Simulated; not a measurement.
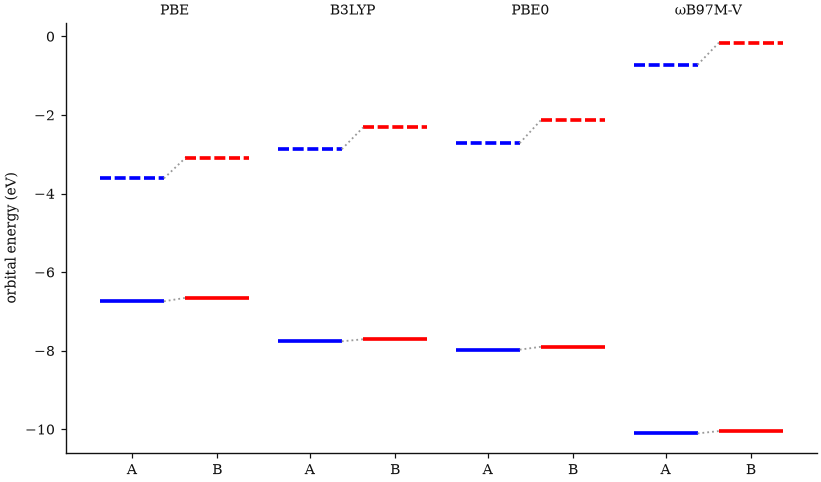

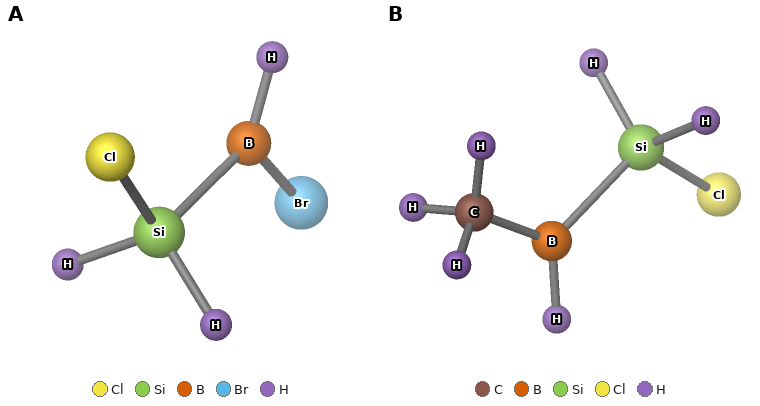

One change: A, BSiH₃BrCl (SMILES Cl[SiH2]BBr), becomes B, CH₆BClSi (SMILES CB[SiH2]Cl). Br on B is replaced by CH₃. HOMO (solid) and LUMO (dashed) computed in def2-TZVPP at PBE0-D4/def2-TZVP geometries, both minima by their frequencies, gas phase.

> What does the change do to HOMO and LUMO?

PBE: the HOMO rises by 0.09 eV, the LUMO rises by 0.52 eV, and the separation goes from 3.13 to 3.56 eV. B3LYP: the HOMO rises by 0.05 eV, the LUMO rises by 0.55 eV, and the separation goes from 4.89 to 5.39 eV. PBE0: the HOMO rises by 0.07 eV, the LUMO rises by 0.59 eV, and the separation goes from 5.26 to 5.77 eV. ωB97M-V: the HOMO rises by 0.06 eV, the LUMO rises by 0.57 eV, and the separation goes from 9.38 to 9.89 eV.

> Do the functionals agree on the effect?

They agree on the direction for both levels; the HOMO shift lies between 0.05 and 0.09 eV and the LUMO shift between 0.52 and 0.59 eV, while the separations themselves differ by up to 6.3 eV between functionals.

Caveats: one conformer of each flexible molecule.
